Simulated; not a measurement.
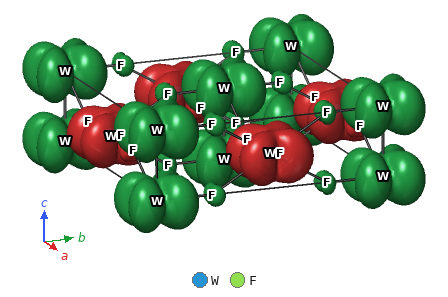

Figure. WF₂. Isosurfaces of the magnetisation density (up minus down) at +0.03 (green) and −0.03 e/Å³ (red), seen slightly off an axis. Sticks mark near contacts.

Space group P4₂/mnm (the run itself found Cmmm); started from the rutile prototype, which need not be the ambient phase; computed pressure about −3 GPa in this cell; spin-polarised.

Theory: DFT PBE, scalar-relativistic, plane waves, PAW.

In a PAW calculation such maps are meaningful between the atoms, not at the nuclei.

> Where is the spin, and how is it ordered?

The largest spin moments sit on W: +0.5 μB (×2) and −0.5 μB (×2) in one cell of 12 atoms: antiferromagnetic in this solution, which needn't be the ground state, with nearest magnetic neighbours parallel and the sign changing further off. The cell of the calculation (6 atoms) carries 0.0 μB of net spin moment.

Timing: the PBE single point behind this (6 atoms in its input) needed 2.2 min of wall time on one thread of AMD EPYC (Zen 3), with a peak memory of 0.68 GiB. The host was shared, so the time is rough. The program was a development build.
